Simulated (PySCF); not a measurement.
## BSiPH5Cl: one change and its effect

System: BSiPH5Cl, SMILES BP[SiH2]Cl.
Method of the first run: GIAO PBE0/STO-3G NMR shielding, non-relativistic, gas phase (PySCF 2.14.0).

The geometry comes from this level: PBE0-D3(BJ)/def2-SVP. Text and figures count atoms from 1; the logs count them from 0 in places.

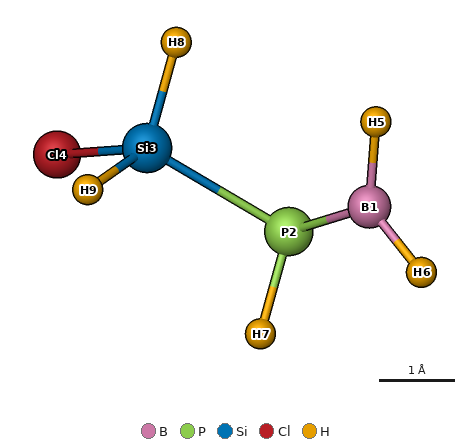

**Figure 1.** The structure as given in the input (ball-and-stick view, seen at a tilt; atoms are numbered from 1 in the order of the input).

**Input file, the first run**
```
{"job": {"kind": "nmr", "xc": "PBE0", "basis": "STO-3G", "pop": true}, "charge": 0, "multiplicity": 1}
B      0.895426     0.017236    -0.877946
P      2.294959    -0.701529    -1.858047
Si     4.148518     0.040755    -0.860122
Cl     5.791549    -0.883731    -1.709294
H      0.948597    -0.038021     0.326596
H     -0.097954     0.403178    -1.440759
H      2.295299    -0.058135    -3.122942
H      4.040279    -0.346322     0.572475
H      4.353928     1.508488    -1.002562
```

The first line tells a small driver script what to run in PySCF; the rest is the geometry in Å.

Hardware: 1 CPU thread, shared host.

**Output (the first run)**
```
coarse grid: 9064 points
cycle   1  E = -1105.9934687382  dE = -5.558e-01  |g| = 2.797e-01  |ddm| = 3.360e+00
cycle   2  E = -1106.0111924937  dE = -1.772e-02  |g| = 2.364e-01  |ddm| = 1.100e+00
cycle   3  E = -1106.0352218286  dE = -2.403e-02  |g| = 2.452e-02  |ddm| = 4.755e-01
cycle   4  E = -1106.0354575269  dE = -2.357e-04  |g| = 1.074e-02  |ddm| = 6.744e-02
cycle   5  E = -1106.0355070105  dE = -4.948e-05  |g| = 1.162e-03  |ddm| = 2.063e-02
cycle   6  E = -1106.0355077279  dE = -7.174e-07  |g| = 1.189e-04  |ddm| = 3.019e-03
final grid: 73672 points
cycle   7  E = -1105.9939229737  dE = -5.463e-08  |g| = 4.069e-03  |ddm| = 1.318e-02
cycle   8  E = -1105.9939187320  dE =  4.242e-06  |g| = 5.125e-03  |ddm| = 1.640e-02
cycle   9  E = -1105.9939300351  dE = -1.130e-05  |g| = 7.494e-05  |ddm| = 9.305e-03
cycle  10  E = -1105.9939300380  dE = -2.878e-09  |g| = 2.291e-05  |ddm| = 2.069e-04
cycle  11  E = -1105.9939300382  dE = -2.160e-10  |g| = 5.719e-06  |ddm| = 4.773e-05
converged SCF energy = -1105.9939300382

GIAO shielding tensors (ppm)
atom      isotropic    diamagn.    paramagn.     s11        s22        s33       span
  0 B       36.678     202.230    -165.553    -76.007     23.899    162.141    238.148
  1 P      659.279     958.125    -298.847    521.311    717.976    738.549    217.238
  2 Si     525.364     867.127    -341.763    441.997    536.332    597.764    155.766
  3 Cl    1198.306    1125.546      72.761   1072.686   1247.554   1274.678    201.992
  4 H       25.044      35.215     -10.171     16.045     28.020     31.067     15.022
  5 H       25.004      33.493      -8.489     17.047     28.275     29.689     12.642
  6 H       30.530      30.398       0.132     25.195     29.106     37.289     12.094
  7 H       29.129      31.243      -2.114     24.540     27.221     35.627     11.087
  8 H       29.638      29.660      -0.022     24.946     27.662     36.306     11.360
```

The second run used a changed input.

**The two runs side by side**

| quantity | the first run | the second run |
| --- | --- | --- |
| outcome | converged | converged |
| total energy (hartree) | −1105.993930 | −1118.530625 |
| HOMO (eV) | −4.94 | −7.72 |
| LUMO (eV) | 1.48 | −2.09 |
| dipole moment (D) | 1.82 | 1.13 |
| shielding of B1 (ppm) | 36.7 | 22.6 |
| shielding of P2 (ppm) | 659.3 | 418.5 |
| shielding of Si3 (ppm) | 525.4 | 356.1 |
| shielding of Cl4 (ppm) | 1198.3 | 947.5 |
| shielding of H7 (ppm) | 30.5 | 27.2 |
| shielding of H8 (ppm) | 29.1 | 25.5 |
| shielding of H9 (ppm) | 29.6 | 25.4 |
| SCF iterations | 11 | 12 |
| basis functions | 37 | 162 |
| wall time (shared host) | 2.2 s | 12 s |

Which change of the input explains these differences?

The change (lines with − go, lines with + come):
```diff
-"basis": "STO-3G"
+"basis": "6-311+G(2d,p)"
```

The total energy of the second run is 7866.9 kcal/mol lower, which measures the change of settings and not a stability. The HOMO goes from −4.94 to −7.72 eV. The LUMO goes from 1.48 to −2.09 eV. The dipole moment goes from 1.82 to 1.13 D. Of all shieldings, the largest change is that of Cl4, by −250.8 ppm. Diffuse functions give room to the loosely bound empty orbitals, which lowers the LUMO. The SCF takes 12 iterations against 11. The basis functions go from 37 to 162.

**Output (the second run)**
```
coarse grid: 9064 points
cycle   1  E = -1118.4970705134  dE =  3.106e-02  |g| = 3.135e-01  |ddm| = 2.325e+00
cycle   2  E = -1118.4923907601  dE =  4.680e-03  |g| = 3.109e-01  |ddm| = 6.300e-01
cycle   3  E = -1118.5186608340  dE = -2.627e-02  |g| = 5.296e-02  |ddm| = 3.766e-01
cycle   4  E = -1118.5194371377  dE = -7.763e-04  |g| = 1.562e-02  |ddm| = 6.702e-02
cycle   5  E = -1118.5195069049  dE = -6.977e-05  |g| = 3.863e-03  |ddm| = 2.130e-02
cycle   6  E = -1118.5195104403  dE = -3.535e-06  |g| = 1.428e-03  |ddm| = 6.238e-03
final grid: 73672 points
cycle   7  E = -1118.5306217553  dE = -2.303e-05  |g| = 3.717e-03  |ddm| = 2.049e-02
cycle   8  E = -1118.5306212660  dE =  4.893e-07  |g| = 3.718e-03  |ddm| = 7.054e-03
cycle   9  E = -1118.5306247244  dE = -3.458e-06  |g| = 5.186e-04  |ddm| = 4.046e-03
cycle  10  E = -1118.5306248147  dE = -9.032e-08  |g| = 1.437e-04  |ddm| = 7.918e-04
cycle  11  E = -1118.5306248208  dE = -6.086e-09  |g| = 3.692e-05  |ddm| = 1.961e-04
cycle  12  E = -1118.5306248212  dE = -3.747e-10  |g| = 1.176e-05  |ddm| = 5.449e-05
converged SCF energy = -1118.5306248212

GIAO shielding tensors (ppm)
atom      isotropic    diamagn.    paramagn.     s11        s22        s33       span
  0 B       22.633     198.497    -175.864    -76.766     -0.052    144.719    221.485
  1 P      418.544     969.921    -551.377    251.049    467.542    537.043    285.994
  2 Si     356.149     877.476    -521.327    296.132    361.116    411.198    115.066
  3 Cl     947.467    1143.622    -196.155    879.627    944.837   1017.935    138.308
  4 H       23.234      32.857      -9.623     14.340     26.717     28.643     14.303
  5 H       23.099      31.476      -8.376     15.003     26.552     27.744     12.741
  6 H       27.242      28.519      -1.277     23.009     26.285     32.434      9.425
  7 H       25.512      29.336      -3.823     21.715     24.290     30.532      8.817
  8 H       25.440      28.018      -2.579     21.023     24.911     30.385      9.363
```
